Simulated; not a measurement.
## Molecular dynamics of C₂H₇FSi₂ (part 1 of 3)

- system: C₂H₇FSi₂, SMILES FC1[SiH2]C[SiH2]1
- method: RKS PBE0/STO-3G

It belongs to a series of runs on one base structure; here: dynamics from the start. Figures and captions count atoms from 1; the log counts them from 0 in places.

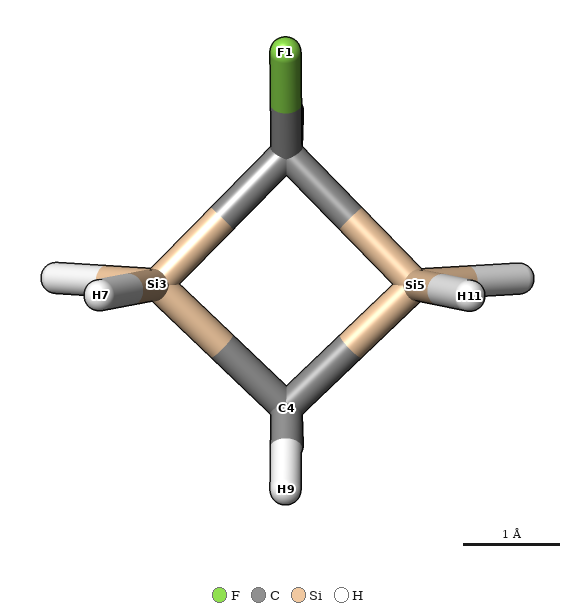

The starting structure (stick view, seen at a tilt; atoms are numbered from 1 in the order of the input). Bond lengths as drawn: C–F 1.40 Å, C–H 1.09 to 1.11 Å, C–Si 1.88 to 1.92 Å and H–Si 1.45 Å.

**Input file**
```yaml
crystal:
  periodic: [false, false, false]
  atoms:
    - { symbol: F, position_ang: [1.261219, 1.006566, 1.983796] }
    - { symbol: C, position_ang: [0.187108, 0.554109, 1.204857] }
    - { symbol: Si, position_ang: [0.195747, -1.238818, 0.509163] }
    - { symbol: C, position_ang: [-0.408895, -0.558763, -1.139925] }
    - { symbol: Si, position_ang: [-0.035371, 1.203972, -0.591492] }
    - { symbol: H, position_ang: [-0.758489, 0.71798, 1.767613] }
    - { symbol: H, position_ang: [1.527693, -1.793551, 0.420198] }
    - { symbol: H, position_ang: [-0.670901, -2.191822, 1.169299] }
    - { symbol: H, position_ang: [0.138794, -0.903025, -2.019091] }
    - { symbol: H, position_ang: [-1.472243, -0.737532, -1.313196] }
    - { symbol: H, position_ang: [1.196667, 1.706463, -1.156649] }
    - { symbol: H, position_ang: [-1.084331, 2.179221, -0.800372] }
basis:
  gaussian: { orbitals: STO-3G }
hamiltonian:
  xc: pbe0
md:
  timestep: 0.5
  n_steps: 266
  ensemble: nvt_langevin
  temperature: 500.0
  initial_velocities: maxwell_boltzmann
  seed: 419756
  friction: 0.02
scf:
  lower_state_search: "off"
```

Hardware: 1 thread of Intel Xeon (Sapphire Rapids), 10 GiB of memory available, shared host.

Launched with:
```bash
dft run input.yaml --threads 1 --pin off --max-ram 2048MiB --backend cpu --events-out ev --progress --plain --runs-dir out
```

**Output**
```
Engine: dft, x86_64-unknown-linux-gnu
Functional definition: PBE0
  parameter a = 0.25
  parameter kappa = 0.804
  parameter beta = 0.06672455060314922
  exchange = (1 - a)*pbe_x(kappa = kappa, mu = beta*pi^2/3) + a*exact_x
  correlation = pbe_c(beta = beta)
these checks for a lower state are left out or cut short: stability, starts, cluster_reference, orbital_swaps, neighbouring_geometries, increment
557 factors; integrals over basis functions are off by at most 1.2e-5 eV
mean field evaluation 1: about -20400.4125 eV, gradient 2.1e1 eV
mean field evaluation 2: about -20400.9447 eV, gradient 1.7e1 eV
mean field evaluation 4: about -20401.8851 eV, gradient 5.9e-1 eV
mean field evaluation 8: about -20401.8456 eV, gradient 2.9e-2 eV
mean field -20401.84564648 eV, -749.7539986405 hartree, gradient 2.3e-6 eV, S^2 0.000000; 0 other end points of the search recorded, 0 dependent functions left out
the calculation of the forces begins
reference -20401.84566312 eV, -749.7539992519 hartree; 28, 28 occupied and 12, 12 virtual orbitals, 557 factors
md step     0: t =     0.00 fs  T =   458.3 K  F+E_penalty+E_count = -20401.84564648 eV  E_kin = 0.710930 eV  (12 SCF iters)
these checks for a lower state are left out or cut short: stability, starts, cluster_reference, orbital_swaps, neighbouring_geometries, increment
557 factors; integrals over basis functions are off by at most 1.2e-5 eV
mean field evaluation 16: about -20401.8725 eV, gradient 1.6e-3 eV
mean field -20401.83085872 eV, -749.7534552005 hartree, gradient 1.8e-6 eV, S^2 0.000000; 0 other end points of the search recorded, 0 dependent functions left out
the calculation of the forces begins
reference -20401.83087537 eV, -749.7534558121 hartree; 28, 28 occupied and 12, 12 virtual orbitals, 557 factors
md step     1: t =     0.50 fs  T =   432.4 K  F+E_penalty+E_count = -20401.83085872 eV  E_kin = 0.670674 eV  (19 SCF iters)
[... from here on the SCF iterations and repeated set-up lines of each step are left out, up to the last step ...]
md step     2: t =     1.00 fs  T =   407.5 K  F+E_penalty+E_count = -20401.79347036 eV  E_kin = 0.632128 eV  (19 SCF iters)
md step     3: t =     1.50 fs  T =   374.3 K  F+E_penalty+E_count = -20401.74139357 eV  E_kin = 0.580650 eV  (19 SCF iters)
md step     4: t =     2.00 fs  T =   345.1 K  F+E_penalty+E_count = -20401.68619742 eV  E_kin = 0.535242 eV  (19 SCF iters)
md step     5: t =     2.50 fs  T =   309.7 K  F+E_penalty+E_count = -20401.63953460 eV  E_kin = 0.480405 eV  (12 SCF iters)
md step     6: t =     3.00 fs  T =   257.7 K  F+E_penalty+E_count = -20401.60757154 eV  E_kin = 0.399756 eV  (12 SCF iters)
md step     7: t =     3.50 fs  T =   267.0 K  F+E_penalty+E_count = -20401.59217507 eV  E_kin = 0.414108 eV  (12 SCF iters)
md step     8: t =     4.00 fs  T =   252.2 K  F+E_penalty+E_count = -20401.58569281 eV  E_kin = 0.391241 eV  (12 SCF iters)
md step     9: t =     4.50 fs  T =   257.6 K  F+E_penalty+E_count = -20401.58161413 eV  E_kin = 0.399501 eV  (19 SCF iters)
md step    10: t =     5.00 fs  T =   275.8 K  F+E_penalty+E_count = -20401.57717264 eV  E_kin = 0.427825 eV  (19 SCF iters)
md step    11: t =     5.50 fs  T =   278.4 K  F+E_penalty+E_count = -20401.56697822 eV  E_kin = 0.431858 eV  (19 SCF iters)
md step    12: t =     6.00 fs  T =   290.4 K  F+E_penalty+E_count = -20401.54619833 eV  E_kin = 0.450456 eV  (19 SCF iters)
md step    13: t =     6.50 fs  T =   313.9 K  F+E_penalty+E_count = -20401.51537049 eV  E_kin = 0.486897 eV  (19 SCF iters)
md step    14: t =     7.00 fs  T =   344.8 K  F+E_penalty+E_count = -20401.48089849 eV  E_kin = 0.534752 eV  (19 SCF iters)
md step    15: t =     7.50 fs  T =   319.8 K  F+E_penalty+E_count = -20401.45197932 eV  E_kin = 0.496099 eV  (19 SCF iters)
md step    16: t =     8.00 fs  T =   327.5 K  F+E_penalty+E_count = -20401.43959958 eV  E_kin = 0.507934 eV  (12 SCF iters)
md step    17: t =     8.50 fs  T =   354.4 K  F+E_penalty+E_count = -20401.44691022 eV  E_kin = 0.549650 eV  (19 SCF iters)
md step    18: t =     9.00 fs  T =   385.7 K  F+E_penalty+E_count = -20401.46763885 eV  E_kin = 0.598271 eV  (19 SCF iters)
md step    19: t =     9.50 fs  T =   386.9 K  F+E_penalty+E_count = -20401.47957167 eV  E_kin = 0.600170 eV  (19 SCF iters)
md step    20: t =    10.00 fs  T =   375.0 K  F+E_penalty+E_count = -20401.47002792 eV  E_kin = 0.581628 eV  (19 SCF iters)
md step    21: t =    10.50 fs  T =   357.6 K  F+E_penalty+E_count = -20401.44526850 eV  E_kin = 0.554649 eV  (19 SCF iters)
md step    22: t =    11.00 fs  T =   375.4 K  F+E_penalty+E_count = -20401.41602277 eV  E_kin = 0.582245 eV  (19 SCF iters)
md step    23: t =    11.50 fs  T =   377.7 K  F+E_penalty+E_count = -20401.38982434 eV  E_kin = 0.585817 eV  (19 SCF iters)
md step    24: t =    12.00 fs  T =   357.2 K  F+E_penalty+E_count = -20401.37098249 eV  E_kin = 0.554031 eV  (19 SCF iters)
md step    25: t =    12.50 fs  T =   377.7 K  F+E_penalty+E_count = -20401.36615864 eV  E_kin = 0.585865 eV  (19 SCF iters)
md step    26: t =    13.00 fs  T =   359.2 K  F+E_penalty+E_count = -20401.37336552 eV  E_kin = 0.557206 eV  (19 SCF iters)
md step    27: t =    13.50 fs  T =   384.8 K  F+E_penalty+E_count = -20401.39488717 eV  E_kin = 0.596794 eV  (19 SCF iters)
md step    28: t =    14.00 fs  T =   419.3 K  F+E_penalty+E_count = -20401.42604970 eV  E_kin = 0.650435 eV  (19 SCF iters)
md step    29: t =    14.50 fs  T =   434.4 K  F+E_penalty+E_count = -20401.45317877 eV  E_kin = 0.673758 eV  (19 SCF iters)
md step    30: t =    15.00 fs  T =   436.8 K  F+E_penalty+E_count = -20401.46609899 eV  E_kin = 0.677590 eV  (19 SCF iters)
md step    31: t =    15.50 fs  T =   444.9 K  F+E_penalty+E_count = -20401.45594932 eV  E_kin = 0.690144 eV  (19 SCF iters)
md step    32: t =    16.00 fs  T =   417.6 K  F+E_penalty+E_count = -20401.42090089 eV  E_kin = 0.647678 eV  (19 SCF iters)
md step    33: t =    16.50 fs  T =   404.8 K  F+E_penalty+E_count = -20401.36704550 eV  E_kin = 0.627953 eV  (19 SCF iters)
md step    34: t =    17.00 fs  T =   363.3 K  F+E_penalty+E_count = -20401.31297434 eV  E_kin = 0.563483 eV  (19 SCF iters)
md step    35: t =    17.50 fs  T =   366.5 K  F+E_penalty+E_count = -20401.28608407 eV  E_kin = 0.568517 eV  (19 SCF iters)
md step    36: t =    18.00 fs  T =   362.5 K  F+E_penalty+E_count = -20401.29424798 eV  E_kin = 0.562325 eV  (19 SCF iters)
md step    37: t =    18.50 fs  T =   354.8 K  F+E_penalty+E_count = -20401.33024811 eV  E_kin = 0.550364 eV  (19 SCF iters)
md step    38: t =    19.00 fs  T =   347.5 K  F+E_penalty+E_count = -20401.37020704 eV  E_kin = 0.539053 eV  (18 SCF iters)
md step    39: t =    19.50 fs  T =   380.1 K  F+E_penalty+E_count = -20401.39507457 eV  E_kin = 0.589556 eV  (19 SCF iters)
md step    40: t =    20.00 fs  T =   376.3 K  F+E_penalty+E_count = -20401.39592520 eV  E_kin = 0.583660 eV  (19 SCF iters)
md step    41: t =    20.50 fs  T =   372.7 K  F+E_penalty+E_count = -20401.37160843 eV  E_kin = 0.578138 eV  (19 SCF iters)
md step    42: t =    21.00 fs  T =   341.1 K  F+E_penalty+E_count = -20401.33358071 eV  E_kin = 0.529015 eV  (19 SCF iters)
md step    43: t =    21.50 fs  T =   318.0 K  F+E_penalty+E_count = -20401.29928140 eV  E_kin = 0.493198 eV  (19 SCF iters)
md step    44: t =    22.00 fs  T =   325.9 K  F+E_penalty+E_count = -20401.27728586 eV  E_kin = 0.505569 eV  (19 SCF iters)
md step    45: t =    22.50 fs  T =   351.2 K  F+E_penalty+E_count = -20401.26966639 eV  E_kin = 0.544788 eV  (19 SCF iters)
md step    46: t =    23.00 fs  T =   371.0 K  F+E_penalty+E_count = -20401.28105685 eV  E_kin = 0.575446 eV  (19 SCF iters)
md step    47: t =    23.50 fs  T =   405.9 K  F+E_penalty+E_count = -20401.31417337 eV  E_kin = 0.629604 eV  (19 SCF iters)
md step    48: t =    24.00 fs  T =   468.5 K  F+E_penalty+E_count = -20401.35935608 eV  E_kin = 0.726657 eV  (19 SCF iters)
md step    49: t =    24.50 fs  T =   507.0 K  F+E_penalty+E_count = -20401.40812897 eV  E_kin = 0.786445 eV  (19 SCF iters)
md step    50: t =    25.00 fs  T =   532.7 K  F+E_penalty+E_count = -20401.45071224 eV  E_kin = 0.826359 eV  (19 SCF iters)
md step    51: t =    25.50 fs  T =   567.5 K  F+E_penalty+E_count = -20401.48053794 eV  E_kin = 0.880244 eV  (19 SCF iters)
md step    52: t =    26.00 fs  T =   574.5 K  F+E_penalty+E_count = -20401.48937597 eV  E_kin = 0.891135 eV  (19 SCF iters)
md step    53: t =    26.50 fs  T =   604.1 K  F+E_penalty+E_count = -20401.46914345 eV  E_kin = 0.937076 eV  (19 SCF iters)
md step    54: t =    27.00 fs  T =   525.6 K  F+E_penalty+E_count = -20401.43093261 eV  E_kin = 0.815259 eV  (19 SCF iters)
md step    55: t =    27.50 fs  T =   515.9 K  F+E_penalty+E_count = -20401.38867655 eV  E_kin = 0.800196 eV  (19 SCF iters)
md step    56: t =    28.00 fs  T =   514.5 K  F+E_penalty+E_count = -20401.35884678 eV  E_kin = 0.798113 eV  (19 SCF iters)
md step    57: t =    28.50 fs  T =   513.4 K  F+E_penalty+E_count = -20401.35172923 eV  E_kin = 0.796300 eV  (19 SCF iters)
md step    58: t =    29.00 fs  T =   508.0 K  F+E_penalty+E_count = -20401.36049359 eV  E_kin = 0.788030 eV  (19 SCF iters)
md step    59: t =    29.50 fs  T =   455.5 K  F+E_penalty+E_count = -20401.36870727 eV  E_kin = 0.706510 eV  (19 SCF iters)
md step    60: t =    30.00 fs  T =   424.0 K  F+E_penalty+E_count = -20401.36671567 eV  E_kin = 0.657737 eV  (19 SCF iters)
md step    61: t =    30.50 fs  T =   395.1 K  F+E_penalty+E_count = -20401.35571697 eV  E_kin = 0.612845 eV  (19 SCF iters)
md step    62: t =    31.00 fs  T =   365.3 K  F+E_penalty+E_count = -20401.34166833 eV  E_kin = 0.566676 eV  (19 SCF iters)
md step    63: t =    31.50 fs  T =   361.3 K  F+E_penalty+E_count = -20401.33004809 eV  E_kin = 0.560365 eV  (17 SCF iters)
md step    64: t =    32.00 fs  T =   345.3 K  F+E_penalty+E_count = -20401.32109065 eV  E_kin = 0.535571 eV  (18 SCF iters)
md step    65: t =    32.50 fs  T =   303.9 K  F+E_penalty+E_count = -20401.31892594 eV  E_kin = 0.471393 eV  (18 SCF iters)
md step    66: t =    33.00 fs  T =   335.5 K  F+E_penalty+E_count = -20401.32786779 eV  E_kin = 0.520452 eV  (18 SCF iters)
md step    67: t =    33.50 fs  T =   345.6 K  F+E_penalty+E_count = -20401.34678860 eV  E_kin = 0.536077 eV  (18 SCF iters)
md step    68: t =    34.00 fs  T =   358.1 K  F+E_penalty+E_count = -20401.37310124 eV  E_kin = 0.555412 eV  (18 SCF iters)
md step    69: t =    34.50 fs  T =   396.2 K  F+E_penalty+E_count = -20401.40357006 eV  E_kin = 0.614574 eV  (19 SCF iters)
md step    70: t =    35.00 fs  T =   431.6 K  F+E_penalty+E_count = -20401.43811531 eV  E_kin = 0.669428 eV  (19 SCF iters)
md step    71: t =    35.50 fs  T =   458.6 K  F+E_penalty+E_count = -20401.47178568 eV  E_kin = 0.711398 eV  (19 SCF iters)
md step    72: t =    36.00 fs  T =   434.9 K  F+E_penalty+E_count = -20401.50249658 eV  E_kin = 0.674656 eV  (19 SCF iters)
md step    73: t =    36.50 fs  T =   414.2 K  F+E_penalty+E_count = -20401.52748373 eV  E_kin = 0.642507 eV  (19 SCF iters)
md step    74: t =    37.00 fs  T =   414.8 K  F+E_penalty+E_count = -20401.53882284 eV  E_kin = 0.643381 eV  (19 SCF iters)
md step    75: t =    37.50 fs  T =   414.1 K  F+E_penalty+E_count = -20401.53707018 eV  E_kin = 0.642263 eV  (19 SCF iters)
md step    76: t =    38.00 fs  T =   400.6 K  F+E_penalty+E_count = -20401.52759505 eV  E_kin = 0.621347 eV  (19 SCF iters)
md step    77: t =    38.50 fs  T =   403.5 K  F+E_penalty+E_count = -20401.51877071 eV  E_kin = 0.625926 eV  (19 SCF iters)
md step    78: t =    39.00 fs  T =   357.4 K  F+E_penalty+E_count = -20401.50842559 eV  E_kin = 0.554426 eV  (19 SCF iters)
md step    79: t =    39.50 fs  T =   384.8 K  F+E_penalty+E_count = -20401.49200499 eV  E_kin = 0.596892 eV  (19 SCF iters)
md step    80: t =    40.00 fs  T =   367.6 K  F+E_penalty+E_count = -20401.45812900 eV  E_kin = 0.570222 eV  (19 SCF iters)
md step    81: t =    40.50 fs  T =   337.2 K  F+E_penalty+E_count = -20401.41164056 eV  E_kin = 0.523004 eV  (19 SCF iters)
md step    82: t =    41.00 fs  T =   328.7 K  F+E_penalty+E_count = -20401.35780435 eV  E_kin = 0.509912 eV  (19 SCF iters)
md step    83: t =    41.50 fs  T =   288.7 K  F+E_penalty+E_count = -20401.30054962 eV  E_kin = 0.447862 eV  (19 SCF iters)
md step    84: t =    42.00 fs  T =   256.3 K  F+E_penalty+E_count = -20401.25488038 eV  E_kin = 0.397541 eV  (19 SCF iters)
md step    85: t =    42.50 fs  T =   233.4 K  F+E_penalty+E_count = -20401.23223036 eV  E_kin = 0.362009 eV  (19 SCF iters)
md step    86: t =    43.00 fs  T =   229.0 K  F+E_penalty+E_count = -20401.23617259 eV  E_kin = 0.355264 eV  (19 SCF iters)
md step    87: t =    43.50 fs  T =   244.7 K  F+E_penalty+E_count = -20401.26432074 eV  E_kin = 0.379590 eV  (19 SCF iters)
md step    88: t =    44.00 fs  T =   270.3 K  F+E_penalty+E_count = -20401.31118776 eV  E_kin = 0.419295 eV  (19 SCF iters)
md step    89: t =    44.50 fs  T =   306.2 K  F+E_penalty+E_count = -20401.36090026 eV  E_kin = 0.474937 eV  (19 SCF iters)
md step    90: t =    45.00 fs  T =   338.7 K  F+E_penalty+E_count = -20401.39498339 eV  E_kin = 0.525370 eV  (19 SCF iters)
md step    91: t =    45.50 fs  T =   330.9 K  F+E_penalty+E_count = -20401.40121429 eV  E_kin = 0.513201 eV  (19 SCF iters)
md step    92: t =    46.00 fs  T =   359.1 K  F+E_penalty+E_count = -20401.38545339 eV  E_kin = 0.557051 eV  (19 SCF iters)
md step    93: t =    46.50 fs  T =   316.3 K  F+E_penalty+E_count = -20401.35610692 eV  E_kin = 0.490657 eV  (19 SCF iters)
md step    94: t =    47.00 fs  T =   310.4 K  F+E_penalty+E_count = -20401.32852206 eV  E_kin = 0.481399 eV  (19 SCF iters)
md step    95: t =    47.50 fs  T =   295.9 K  F+E_penalty+E_count = -20401.31892022 eV  E_kin = 0.459007 eV  (19 SCF iters)
md step    96: t =    48.00 fs  T =   300.7 K  F+E_penalty+E_count = -20401.33717761 eV  E_kin = 0.466399 eV  (19 SCF iters)
md step    97: t =    48.50 fs  T =   275.5 K  F+E_penalty+E_count = -20401.37408426 eV  E_kin = 0.427295 eV  (19 SCF iters)
md step    98: t =    49.00 fs  T =   318.8 K  F+E_penalty+E_count = -20401.41998700 eV  E_kin = 0.494521 eV  (19 SCF iters)
md step    99: t =    49.50 fs  T =   340.0 K  F+E_penalty+E_count = -20401.46118266 eV  E_kin = 0.527397 eV  (19 SCF iters)
md step   100: t =    50.00 fs  T =   353.2 K  F+E_penalty+E_count = -20401.47984529 eV  E_kin = 0.547908 eV  (19 SCF iters)
md step   101: t =    50.50 fs  T =   337.8 K  F+E_penalty+E_count = -20401.47015816 eV  E_kin = 0.523948 eV  (19 SCF iters)
md step   102: t =    51.00 fs  T =   332.6 K  F+E_penalty+E_count = -20401.43158525 eV  E_kin = 0.515907 eV  (19 SCF iters)
md step   103: t =    51.50 fs  T =   277.7 K  F+E_penalty+E_count = -20401.37472046 eV  E_kin = 0.430752 eV  (19 SCF iters)
md step   104: t =    52.00 fs  T =   262.3 K  F+E_penalty+E_count = -20401.31557791 eV  E_kin = 0.406790 eV  (19 SCF iters)
md step   105: t =    52.50 fs  T =   225.9 K  F+E_penalty+E_count = -20401.26141569 eV  E_kin = 0.350457 eV  (19 SCF iters)
md step   106: t =    53.00 fs  T =   216.8 K  F+E_penalty+E_count = -20401.22082547 eV  E_kin = 0.336281 eV  (19 SCF iters)
md step   107: t =    53.50 fs  T =   196.8 K  F+E_penalty+E_count = -20401.20399846 eV  E_kin = 0.305207 eV  (19 SCF iters)
md step   108: t =    54.00 fs  T =   190.7 K  F+E_penalty+E_count = -20401.21401303 eV  E_kin = 0.295853 eV  (19 SCF iters)
md step   109: t =    54.50 fs  T =   183.8 K  F+E_penalty+E_count = -20401.24565454 eV  E_kin = 0.285102 eV  (19 SCF iters)
md step   110: t =    55.00 fs  T =   199.5 K  F+E_penalty+E_count = -20401.29108669 eV  E_kin = 0.309376 eV  (19 SCF iters)
md step   111: t =    55.50 fs  T =   230.2 K  F+E_penalty+E_count = -20401.33684093 eV  E_kin = 0.357052 eV  (19 SCF iters)
md step   112: t =    56.00 fs  T =   248.4 K  F+E_penalty+E_count = -20401.37240799 eV  E_kin = 0.385293 eV  (19 SCF iters)
md step   113: t =    56.50 fs  T =   297.4 K  F+E_penalty+E_count = -20401.39273931 eV  E_kin = 0.461226 eV  (19 SCF iters)
md step   114: t =    57.00 fs  T =   287.2 K  F+E_penalty+E_count = -20401.39288522 eV  E_kin = 0.445498 eV  (19 SCF iters)
md step   115: t =    57.50 fs  T =   278.4 K  F+E_penalty+E_count = -20401.38290942 eV  E_kin = 0.431867 eV  (19 SCF iters)
md step   116: t =    58.00 fs  T =   266.7 K  F+E_penalty+E_count = -20401.37355192 eV  E_kin = 0.413667 eV  (19 SCF iters)
md step   117: t =    58.50 fs  T =   288.9 K  F+E_penalty+E_count = -20401.37161421 eV  E_kin = 0.448190 eV  (19 SCF iters)
md step   118: t =    59.00 fs  T =   299.4 K  F+E_penalty+E_count = -20401.38012996 eV  E_kin = 0.464407 eV  (19 SCF iters)
md step   119: t =    59.50 fs  T =   295.8 K  F+E_penalty+E_count = -20401.39987115 eV  E_kin = 0.458790 eV  (19 SCF iters)
md step   120: t =    60.00 fs  T =   297.1 K  F+E_penalty+E_count = -20401.42787438 eV  E_kin = 0.460874 eV  (19 SCF iters)
md step   121: t =    60.50 fs  T =   290.0 K  F+E_penalty+E_count = -20401.44771390 eV  E_kin = 0.449783 eV  (19 SCF iters)
md step   122: t =    61.00 fs  T =   316.6 K  F+E_penalty+E_count = -20401.45608851 eV  E_kin = 0.491075 eV  (19 SCF iters)
md step   123: t =    61.50 fs  T =   347.3 K  F+E_penalty+E_count = -20401.46323642 eV  E_kin = 0.538648 eV  (19 SCF iters)
md step   124: t =    62.00 fs  T =   372.5 K  F+E_penalty+E_count = -20401.47067140 eV  E_kin = 0.577801 eV  (19 SCF iters)
md step   125: t =    62.50 fs  T =   365.2 K  F+E_penalty+E_count = -20401.47185888 eV  E_kin = 0.566444 eV  (19 SCF iters)
md step   126: t =    63.00 fs  T =   364.5 K  F+E_penalty+E_count = -20401.46769173 eV  E_kin = 0.565408 eV  (19 SCF iters)
md step   127: t =    63.50 fs  T =   377.1 K  F+E_penalty+E_count = -20401.46178240 eV  E_kin = 0.584897 eV  (19 SCF iters)
md step   128: t =    64.00 fs  T =   372.0 K  F+E_penalty+E_count = -20401.46032996 eV  E_kin = 0.577085 eV  (19 SCF iters)
md step   129: t =    64.50 fs  T =   383.2 K  F+E_penalty+E_count = -20401.46427925 eV  E_kin = 0.594445 eV  (19 SCF iters)
md step   130: t =    65.00 fs  T =   395.8 K  F+E_penalty+E_count = -20401.46780855 eV  E_kin = 0.613940 eV  (19 SCF iters)
md step   131: t =    65.50 fs  T =   384.3 K  F+E_penalty+E_count = -20401.46433254 eV  E_kin = 0.596130 eV  (19 SCF iters)
md step   132: t =    66.00 fs  T =   371.6 K  F+E_penalty+E_count = -20401.44818062 eV  E_kin = 0.576359 eV  (19 SCF iters)
md step   133: t =    66.50 fs  T =   384.2 K  F+E_penalty+E_count = -20401.42341439 eV  E_kin = 0.595939 eV  (19 SCF iters)
md step   134: t =    67.00 fs  T =   366.6 K  F+E_penalty+E_count = -20401.39954032 eV  E_kin = 0.568588 eV  (19 SCF iters)
md step   135: t =    67.50 fs  T =   350.0 K  F+E_penalty+E_count = -20401.39076003 eV  E_kin = 0.542903 eV  (19 SCF iters)
```

Run time: the PBE0/STO-3G dynamics run behind this (12 atoms in its input) took 6.2 min of wall time on one thread of Intel Xeon Platinum 8488C (Sapphire Rapids). The machine was shared with other jobs. The program was a development build.
